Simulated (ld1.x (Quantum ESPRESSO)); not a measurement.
**Zirconium: generating and testing a PAW potential**

Do these settings give a usable potential? It is generated, then checked for transferability, scattering, ghosts and hardness.

Program: ld1.x (Quantum ESPRESSO) 7.5. Reference atom: PBE, scalar-relativistic, spherical and spin-unpolarised. All values are calculated.

### Step 1. Starting point

Typed settings, in words:

```json
{
  "element": "zirconium (Zr, Z = 40)",
  "type": "PAW",
  "frozen core": "[Ar] 3d10",
  "valence charge": "12",
  "reference configuration": "4s2 4p6 4d2 5s2 5p0",
  "partial waves": "4s (bound): rcut 1.65, rcutus 1.75 bohr; 5s (bound): rcut 1.65, rcutus 1.75 bohr; 4p (bound): rcut 1.80, rcutus 2.05 bohr; 5p (bound, empty): rcut 1.80, rcutus 2.05 bohr; 4d (bound): rcut 2.25, rcutus 3.05 bohr; 4d channel at 2.1 Ry: rcut 2.25, rcutus 3.05 bohr",
  "local potential": "all-electron potential smoothed inside 1.55 bohr (lloc = -2)",
  "core correction": "a·sin(br)/r model core inside 1.75 bohr",
  "augmentation charge": "PSQ, inside the norm-conserving radii"
}
```

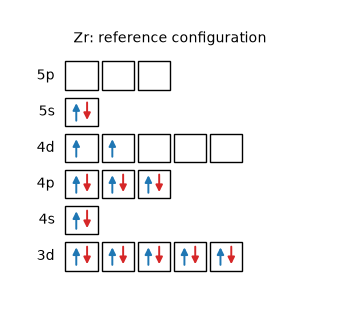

The outer shells as boxes. The arrows follow Hund's rule for the drawing; the calculation itself is spin-unpolarised.

An earlier all-electron run gives the scale for the radii.

All-electron outer shells of the reference configuration (PBE, scalar-relativistic, ld1.x):

```json
{"shell": "3p", "level (eV)": "-317.66", "outermost node (bohr)": "0.18", "outermost maximum (bohr)": "0.40"}
{"shell": "3d", "level (eV)": "-174.71", "outermost node (bohr)": "–", "outermost maximum (bohr)": "0.35"}
{"shell": "4s", "level (eV)": "-54.50", "outermost node (bohr)": "0.55", "outermost maximum (bohr)": "1.08"}
{"shell": "4p", "level (eV)": "-32.46", "outermost node (bohr)": "0.56", "outermost maximum (bohr)": "1.17"}
{"shell": "5s", "level (eV)": "-4.44", "outermost node (bohr)": "1.47", "outermost maximum (bohr)": "3.15"}
{"shell": "4d", "level (eV)": "-3.60", "outermost node (bohr)": "0.58", "outermost maximum (bohr)": "1.59"}
{"shell": "5p", "level (eV)": "-1.47", "outermost node (bohr)": "1.70", "outermost maximum (bohr)": "4.15"}
```

### Step 2. The generation run

Input file Zr.in:

```
 &input
   title='Zr', zed=40., rel=1, dft='PBE', iswitch=3,
   config='[Kr] 4d2 5s2 5p0',
   nld=3, rlderiv=3.30, eminld=-6.0, emaxld=5.0, deld=0.02
 /
 &inputp
   pseudotype=3, lpaw=.true., tm=.true., lloc=-2, rcloc=1.55,
   nlcc=.true., rcore=1.75,
   which_augfun='PSQ', rmatch_augfun_nc=.true.,
   file_pseudopw='Zr.UPF', file_wfcaegen='ae.wfc', file_wfcncgen='nc.wfc', file_beta='beta', file_chi='chi', file_wfcusgen='us.wfc'
 /
6
4S  1  0   2.00   0.00  1.65  1.75  0.0
5S  2  0   2.00   0.00  1.65  1.75  0.0
4P  2  1   6.00   0.00  1.80  2.05  0.0
5P  3  1   0.00   0.00  1.80  2.05  0.0
4D  3  2   2.00   0.00  2.25  3.05  0.0
4D  3  2   0.00   2.10  2.25  3.05  0.0
 &test
   configts(1)='4s2 4p6 4d2 5s2 5p0'
 /
```

Command:

```sh
$ ld1.x < Zr.in > Zr.out
```

The output, Zr.out (without the banner and most projector matrices):

```text
     Program LD1 v.7.5
     --------------------------- All-electron run ----------------------------

     Zr
     scalar relativistic calculation

     atomic number is 40.00
     dft =PBE   lsd =0 sic =0 latt =0  beta=0.20 tr2=1.0E-14
     Exchange-correlation= PBE
                           (   1   4   3   4   0   0   0)
     mesh =1225 r(mesh) = 100.59681 a.u. xmin = -7.00 dx = 0.01250
     1 Ry =  13.60569312 eV, c = 137.03599908

     n l     nl                  e(Ry)          e(Ha)          e(eV)
     1 0     1S 1( 2.00)     -1310.1237      -655.0619    -17825.1411
     2 0     2S 1( 2.00)      -181.5303       -90.7651     -2469.8452
     2 1     2P 1( 6.00)      -161.8775       -80.9388     -2202.4559
     3 0     3S 1( 2.00)       -29.7501       -14.8750      -404.7707
     3 1     3P 1( 6.00)       -23.3474       -11.6737      -317.6579
     4 0     4S 1( 2.00)        -4.0060        -2.0030       -54.5045
     4 1     4P 1( 6.00)        -2.3859        -1.1929       -32.4614
     3 2     3D 1(10.00)       -12.8408        -6.4204      -174.7080
     4 2     4D 1( 2.00)        -0.2645        -0.1323        -3.5989
     5 0     5S 1( 2.00)        -0.3263        -0.1631        -4.4392
     5 1     5P 1( 0.00)        -0.1080        -0.0540        -1.4693

     final scf error:  3.8E-15 reached in  25 iterations

     Etot =   -7197.066779 Ry,   -3598.533389 Ha,  -97921.081979 eV

     Ekin =    7400.180090 Ry,    3700.090045 Ha,  100684.579354 eV
     Encl =  -17329.433663 Ry,   -8664.716831 Ha, -235778.956414 eV
     Eh   =    2959.970718 Ry,    1479.985359 Ha,   40272.453242 eV
     Exc  =    -227.783923 Ry,    -113.891962 Ha,   -3099.158161 eV

     normalization and overlap integrals

     s(1S/1S) =  1.000000  <r> =   0.0371  <r2> =    0.0019  r(max) =   0.0241
     s(2S/2S) =  1.000000  <r> =   0.1626  <r2> =    0.0312  r(max) =   0.1368
     s(2P/2P) =  1.000000  <r> =   0.1417  <r2> =    0.0245  r(max) =   0.1093
     s(3S/3S) =  1.000000  <r> =   0.4585  <r2> =    0.2410  r(max) =   0.4060
     s(3P/3P) =  1.000000  <r> =   0.4621  <r2> =    0.2489  r(max) =   0.4010
     s(4S/4S) =  1.000000  <r> =   1.2129  <r2> =    1.6687  r(max) =   1.0764
     s(4P/4P) =  1.000000  <r> =   1.3687  <r2> =    2.1516  r(max) =   1.1748
     s(3D/3D) =  1.000000  <r> =   0.4525  <r2> =    0.2477  r(max) =   0.3495
     s(4D/4D) =  1.000000  <r> =   2.2977  <r2> =    6.6283  r(max) =   1.5859
     s(5S/5S) =  1.000000  <r> =   3.7281  <r2> =   15.8828  r(max) =   3.1538
     s(5P/5P) =  1.000000  <r> =   5.1644  <r2> =   31.0604  r(max) =   4.1521

     ------------------------ End of All-electron run ------------------------

     --------------------- Generating PAW atomic setup --------------------

      Generating local potential from pseudized AE potential:
      Matching radius rcloc =   1.5500
      Enforcing V''(0)=0 (lloc=-2)

      Local pseudo, rcloc= 1.547 Estimated cut-off energy=    13.05 Ry

      Computing core charge for nlcc:

       r > 1.75 : true rho core
       r < 1.75 : rho core = a sin(br)/r    a=   0.02  b=   1.66

      Integrated core pseudo-charge :   0.02
      Wfc-us  4S rcutus= 1.753  Estimated cut-off energy=    17.31 Ry
      Wfc-us  5S rcutus= 1.753  Estimated cut-off energy=    33.64 Ry
      Wfc-us  4P rcutus= 2.036  Estimated cut-off energy=    20.27 Ry
      Wfc-us  5P rcutus= 2.036  Estimated cut-off energy=    36.74 Ry
      Wfc-us  4D rcutus= 3.038  Estimated cut-off energy=    12.61 Ry
      Wfc-us  4D rcutus= 3.038  Estimated cut-off energy=    12.25 Ry

     Required augmentation: PSQ   radius:    3.050000

     Q pseudized with Bessel functions
     Expected ecutrho=     134.0315 due to l1=  0   l2=  2

     Estimated PAW energy = -306.677748 Ryd

     The PAW screened D coefficients
     5.21930     1.74148     0.00000     0.00000     0.00000     0.00000
     1.74148     0.55990     0.00000     0.00000     0.00000     0.00000
     0.00000     0.00000     0.05363     0.27083     0.00000     0.00000
     0.00000     0.00000     0.27083     0.04440     0.00000     0.00000
     0.00000     0.00000     0.00000     0.00000    -0.21822     0.04073
     0.00000     0.00000     0.00000     0.00000     0.04073     0.33581

     The PAW descreened D coefficients (US)
    -0.21581    -0.34765     0.00000     0.00000     0.00000     0.00000
    -0.34765    -0.20566     0.00000     0.00000     0.00000     0.00000
     0.00000     0.00000     0.70840    -0.22686     0.00000     0.00000
     0.00000     0.00000    -0.22686    -0.36300     0.00000     0.00000
     0.00000     0.00000     0.00000     0.00000     1.51512     1.50405
     0.00000     0.00000     0.00000     0.00000     1.50405     1.42287

     ------------------- End of pseudopotential generation -------------------

     [... the all-electron block is printed once more ...]


     Computing logarithmic derivative in   3.29495
     Computing logarithmic derivative in   3.29495
     Computing the partial wave expansion
     R is outside the sphere for l=    0 j= 0.00
     R is outside the sphere for l=    0 j= 0.00
     R is outside the sphere for l=    1 j= 0.00
     R is outside the sphere for l=    1 j= 0.00
     R is outside the sphere for l=    2 j= 0.00
     R is outside the sphere for l=    2 j= 0.00

     ---------------------- Testing the pseudopotential ----------------------

     Zr
     scalar relativistic calculation

     atomic number is 40.00   valence charge is 12.00
     dft = SLA  PW   PBX  PBC   lsd =0 sic =0 latt =0  beta=0.20 tr2=1.0E-14
     mesh =1225 r(mesh) = 100.59681 xmin = -7.00 dx = 0.01250

     n l     nl             e AE (Ry)        e PS (Ry)    De AE-PS (Ry)
     1 0     4S   1( 2.00)       -4.00601       -4.00597       -0.00003
     2 1     4P   1( 6.00)       -2.38587       -2.38584       -0.00003
     3 2     4D   1( 2.00)       -0.26451       -0.26450       -0.00001
     2 0     5S   1( 2.00)       -0.32628       -0.32627       -0.00001
     3 1     5P   1( 0.00)       -0.10799       -0.10799       -0.00000

     eps = 5.2E-15  iter = 13

     Etot =   -7197.066779 Ry,   -3598.533389 Ha,  -97921.081979 eV
     Etotps =  -306.677739 Ry,    -153.338869 Ha,   -4172.563201 eV

     Ekin =     136.688120 Ry,      68.344060 Ha,    1859.736617 eV
     Encl =    -289.449840 Ry,    -144.724920 Ha,   -3938.165695 eV
     Ehrt =      73.867978 Ry,      36.933989 Ha,    1005.025041 eV
     Ecxc =    -227.783997 Ry,    -113.891999 Ha,   -3099.159164 eV
     (Ecc =      -0.005677 Ry,      -0.002839 Ha,      -0.077241 eV)

     ---------------------- End of pseudopotential test ----------------------
```

Run time: 3.8 s. Hardware: 1 thread of Neoverse-V1, shared host. This counts the later configuration tests of the new file too.

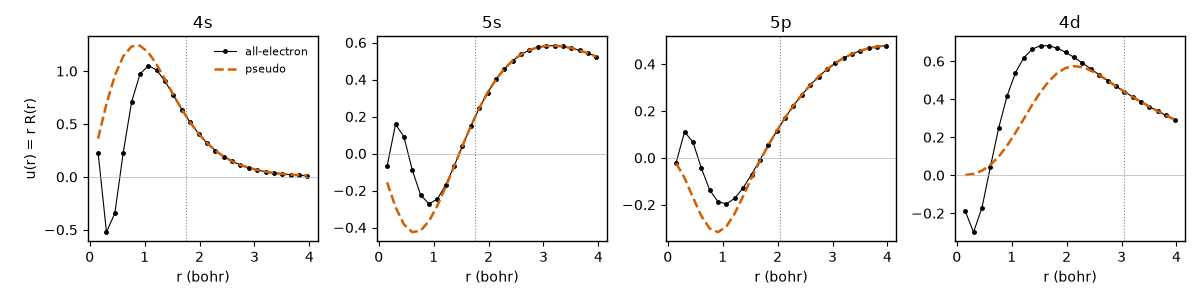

All-electron and pseudo partial waves (4s, 5s, 5p, 4d), with the matching radii dotted. The curves join 26 sampled radii, too few to resolve the innermost nodes.

### Step 3. Transferability test

Input file Zr.test.in:

```
 &input
   title='Zr', zed=40., rel=1, dft='PBE', iswitch=2,
   config='[Kr] 4d2 5s2 5p0'
 /
 &test
   file_pseudo='Zr.UPF', nconf=8,
   configts(1)='4s2 4p6 4d2 5s2 5p0',
   configts(2)='4s2 4p6 4d2 5s1 5p0',
   configts(3)='4s2 4p6 4d2 5s0 5p0',
   configts(4)='4s2 4p6 4d1 5s0 5p0',
   configts(5)='4s2 4p6 4d2.5 5s1.5 5p0',
   configts(6)='4s2 4p6 4d3 5s0 5p0',
   configts(7)='4s2 4p5 4d2 5s2 5p0',
   configts(8)='4s2 4p6 4d2 5s0 5p2'
 /
```

Command:

```sh
$ ld1.x < Zr.test.in > Zr.test.out
```

Zr.test.out, the pseudopotential blocks, each with the warnings that came before it:

```text
     ---------------------- Testing the pseudopotential ----------------------

     Zr
     scalar relativistic calculation

     atomic number is 40.00   valence charge is 12.00
     dft =SLA  PW   PBX  PBC   lsd =0 sic =0 latt =0  beta=0.20 tr2=1.0E-14
     mesh =1225 r(mesh) = 100.59681 xmin = -7.00 dx = 0.01250

     n l     nl             e AE (Ry)        e PS (Ry)    De AE-PS (Ry)
     1 0     4S   1( 2.00)       -4.00601       -4.00597       -0.00003
     2 1     4P   1( 6.00)       -2.38587       -2.38584       -0.00003
     3 2     4D   1( 2.00)       -0.26451       -0.26450       -0.00001
     2 0     5S   1( 2.00)       -0.32628       -0.32627       -0.00001
     3 1     5P   1( 0.00)       -0.10799       -0.10799       -0.00000

     eps = 6.5E-15  iter = 13

     Etot =   -7197.066779 Ry,   -3598.533389 Ha,  -97921.081979 eV
     Etotps =  -306.677739 Ry,    -153.338869 Ha,   -4172.563200 eV

     Ekin =     136.688120 Ry,      68.344060 Ha,    1859.736618 eV
     Encl =    -289.449840 Ry,    -144.724920 Ha,   -3938.165696 eV
     Ehrt =      73.867978 Ry,      36.933989 Ha,    1005.025041 eV
     Ecxc =    -227.783997 Ry,    -113.891999 Ha,   -3099.159164 eV
     (Ecc =      -0.005677 Ry,      -0.002839 Ha,      -0.077241 eV)

     ---------------------- End of pseudopotential test ----------------------

     ---------------------- Testing the pseudopotential ----------------------

     Zr
     [...]
     n l     nl             e AE (Ry)        e PS (Ry)    De AE-PS (Ry)
     1 0     4S   1( 2.00)       -4.49658       -4.49628       -0.00030
     2 1     4P   1( 6.00)       -2.87681       -2.87655       -0.00026
     3 2     4D   1( 2.00)       -0.73368       -0.73356       -0.00012
     2 0     5S   1( 1.00)       -0.73090       -0.73084       -0.00005
     3 1     5P   1( 0.00)       -0.46021       -0.46022        0.00001

     eps = 1.5E-15  iter = 29

     Etot =   -7196.542213 Ry,   -3598.271106 Ha,  -97913.944892 eV
     Etotps =  -306.153125 Ry,    -153.076563 Ha,   -4165.425472 eV
     dEtot_ae =       0.524566 Ry
     dEtot_ps =       0.524613 Ry,   Delta E=      -0.000047 Ry

     [...]
     ---------------------- End of pseudopotential test ----------------------

     ---------------------- Testing the pseudopotential ----------------------

     Zr
     [...]
     n l     nl             e AE (Ry)        e PS (Ry)    De AE-PS (Ry)
     1 0     4S   1( 2.00)       -5.07046       -5.06988       -0.00059
     2 1     4P   1( 6.00)       -3.44852       -3.44796       -0.00056
     3 2     4D   1( 2.00)       -1.27152       -1.27124       -0.00027
     2 0     5S   1( 0.00)       -1.17881       -1.17867       -0.00014
     3 1     5P   1( 0.00)       -0.85757       -0.85775        0.00018

     eps = 9.4E-15  iter = 50

     Etot =   -7195.591120 Ry,   -3597.795560 Ha,  -97901.004620 eV
     Etotps =  -305.202005 Ry,    -152.601002 Ha,   -4152.484820 eV
     dEtot_ae =       1.475659 Ry
     dEtot_ps =       1.475734 Ry,   Delta E=      -0.000075 Ry

     [...]
     ---------------------- End of pseudopotential test ----------------------

     ---------------------- Testing the pseudopotential ----------------------

     Zr
     [...]
     n l     nl             e AE (Ry)        e PS (Ry)    De AE-PS (Ry)
     1 0     4S   1( 2.00)       -5.99378       -5.99311       -0.00067
     2 1     4P   1( 6.00)       -4.34899       -4.34821       -0.00078
     3 2     4D   1( 1.00)       -2.07285       -2.07243       -0.00042
     2 0     5S   1( 0.00)       -1.78561       -1.78543       -0.00019
     3 1     5P   1( 0.00)       -1.39421       -1.39467        0.00046

     eps = 4.0E-15  iter = 60

     Etot =   -7193.928092 Ry,   -3596.964046 Ha,  -97878.377969 eV
     Etotps =  -303.539359 Ry,    -151.769680 Ha,   -4129.863372 eV
     dEtot_ae =       3.138687 Ry
     dEtot_ps =       3.138380 Ry,   Delta E=       0.000307 Ry

     [...]
     ---------------------- End of pseudopotential test ----------------------

     ---------------------- Testing the pseudopotential ----------------------

     Zr
     [...]
     n l     nl             e AE (Ry)        e PS (Ry)    De AE-PS (Ry)
     1 0     4S   1( 2.00)       -3.92356       -3.92374        0.00017
     2 1     4P   1( 6.00)       -2.30875       -2.30891        0.00015
     3 2     4D   1( 2.50)       -0.21388       -0.21397        0.00009
     2 0     5S   1( 1.50)       -0.30267       -0.30269        0.00002
     3 1     5P   1( 0.00)       -0.09608       -0.09610        0.00002

     eps = 6.2E-15  iter = 25

     Etot =   -7197.029014 Ry,   -3598.514507 Ha,  -97920.568163 eV
     Etotps =  -306.639913 Ry,    -153.319957 Ha,   -4172.048560 eV
     dEtot_ae =       0.037765 Ry
     dEtot_ps =       0.037825 Ry,   Delta E=      -0.000061 Ry

     [...]
     ---------------------- End of pseudopotential test ----------------------

     ---------------------- Testing the pseudopotential ----------------------

     Zr
     [...]
     n l     nl             e AE (Ry)        e PS (Ry)    De AE-PS (Ry)
     1 0     4S   1( 2.00)       -4.29626       -4.29637        0.00011
     2 1     4P   1( 6.00)       -2.68846       -2.68857        0.00011
     3 2     4D   1( 3.00)       -0.59945       -0.59956        0.00010
     2 0     5S   1( 0.00)       -0.65674       -0.65679        0.00005
     3 1     5P   1( 0.00)       -0.40744       -0.40755        0.00011

     eps = 8.5E-15  iter = 26

     Etot =   -7196.514013 Ry,   -3598.257007 Ha,  -97913.561222 eV
     Etotps =  -306.124755 Ry,    -153.062377 Ha,   -4165.039471 eV
     dEtot_ae =       0.552765 Ry
     dEtot_ps =       0.552984 Ry,   Delta E=      -0.000219 Ry

     [...]
     ---------------------- End of pseudopotential test ----------------------

     ---------------------- Testing the pseudopotential ----------------------

     Zr
     [...]
     n l     nl             e AE (Ry)        e PS (Ry)    De AE-PS (Ry)
     1 0     4S   1( 2.00)       -4.88249       -4.88109       -0.00140
     2 1     4P   1( 5.00)       -3.22951       -3.22829       -0.00122
     3 2     4D   1( 2.00)       -0.97324       -0.97241       -0.00083
     2 0     5S   1( 2.00)       -0.83676       -0.83659       -0.00017
     3 1     5P   1( 0.00)       -0.52961       -0.52888       -0.00073

     eps = 5.2E-15  iter = 37

     Etot =   -7194.274280 Ry,   -3597.137140 Ha,  -97883.088095 eV
     Etotps =  -303.884791 Ry,    -151.942395 Ha,   -4134.563208 eV
     dEtot_ae =       2.792499 Ry
     dEtot_ps =       2.792948 Ry,   Delta E=      -0.000449 Ry

     [...]
     ---------------------- End of pseudopotential test ----------------------

     Warning: convergence not achieved
     ---------------------- Testing the pseudopotential ----------------------

     Zr
     [...]
     n l     nl             e AE (Ry)        e PS (Ry)    De AE-PS (Ry)
     1 0     4S   1( 2.00)       -4.18159       -4.18146       -0.00012
     2 1     4P   1( 6.00)       -2.56038       -2.55998       -0.00039
     3 2     4D   1( 2.00)       -0.41200       -0.41167       -0.00033
     2 0     5S   1( 0.00)       -0.42378       -0.42366       -0.00012
     3 1     5P   1( 2.00)       -0.18633       -0.18636        0.00003

     eps = 3.6E-01  iter =201

     Etot =   -7196.610065 Ry,   -3598.305033 Ha,  -97914.868074 eV
     Etotps =  -306.221456 Ry,    -153.110728 Ha,   -4166.355152 eV
     dEtot_ae =       0.456714 Ry
     dEtot_ps =       0.456283 Ry,   Delta E=       0.000430 Ry

     [...]
     ---------------------- End of pseudopotential test ----------------------
```

1 test gave no usable energy difference (4s2 4p6 4d2 5s0 5p2).

The tests as a table, with energies relative to 4s2 4p6 4d2 5s2 5p0.

| valence configuration | charge | ΔE all-electron (eV) | error AE − PS (meV) |
| --- | --- | --- | --- |
| 4s2 4p6 4d2 5s1 5p0 | +1 | 7.137 | -0.6 |
| 4s2 4p6 4d2 5s0 5p0 | +2 | 20.077 | -1.0 |
| 4s2 4p6 4d1 5s0 5p0 | +3 | 42.704 | +4.2 |
| 4s2 4p6 4d2.5 5s1.5 5p0 | 0 | 0.514 | -0.8 |
| 4s2 4p6 4d3 5s0 5p0 | +1 | 7.521 | -3.0 |
| 4s2 4p5 4d2 5s2 5p0 | +1 | 37.994 | -6.1 |

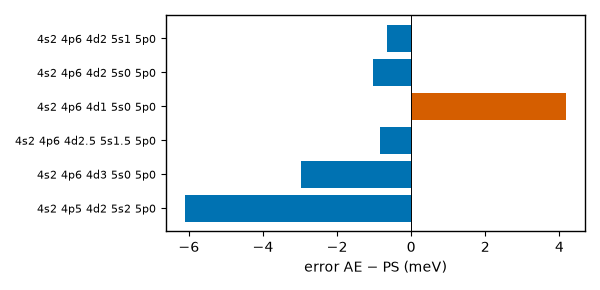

Error of the potential in each test configuration.

### Step 4. Scattering by logarithmic derivatives

Taken from the files of the generation run. The phase is arctan(r·u′/u) with u = r·R, unwrapped, with energies in Ry. A pole is an energy at which the radial function vanishes at the test radius. The pseudo phase is shifted by a multiple of π to meet the all-electron one at the reference energy. Levels narrower than the energy grid can be missing from the poles. Left out: p, where the overlap operator is not positive , so their phases aren't trusted. The last column is the largest difference on the grid between −1 and +1 Ry.

```tsv
channel	radius (bohr)	reference (Ry)	poles AE	poles PS	window around the reference with phases within 0.05 rad (Ry)	largest difference near zero (rad)
s	3.29	-0.33	-4.00, 1.10	-4.00, 1.09	below 2.8	0.001
d	3.29	-0.26	0.01, 3.64	0.01, 3.60	the whole range	0.003
```

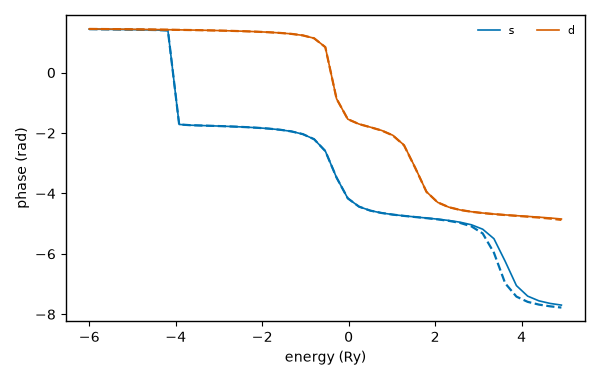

All-electron (solid) and pseudo (dashed) phases against energy.

### Step 5. Plane-wave convergence, by spherical Bessel functions

This step uses the generator's waves and projectors in a separate script. Basis: spherical Bessel functions vanishing at 20 bohr, q² up to the cutoff; potential fixed at the reference.

No cutoffs are read. The overlap operator is not positive in p (lowest eigenvalue -0.014), so the test is not defined there. The ghost test is not conclusive.

### Step 6. Outcome

| quantity | value |
| --- | --- |
| cutoffs | not determined |
| bound ghosts | not determined |
| largest test error (AE − PS) | -6.1 meV, for 4s2 4p5 4d2 5s2 5p0 (1 test unsolved) |
| largest phase difference near zero energy, channels read | 0.003 rad |
| lowest eigenvalue of the overlap (Bessel basis) | -0.014 (p) |
| density cutoff estimated by the generator | 134 Ry |

What this shows: The overlap operator is not positive definite in p, so a plane-wave run would break down once the basis is large enough. By total energies transferability is good where solved: the largest error is 6.1 meV on 38.0 eV, for 4s2 4p5 4d2 5s2 5p0. Of the tests 1 gave no usable energy difference, which is a warning in itself. No cutoffs are read. Ghosts could not be judged. Near zero energy the phases of the channels with partial waves that could be evaluated agree within 0.003 rad. All of this concerns the isolated atom, not yet a solid.
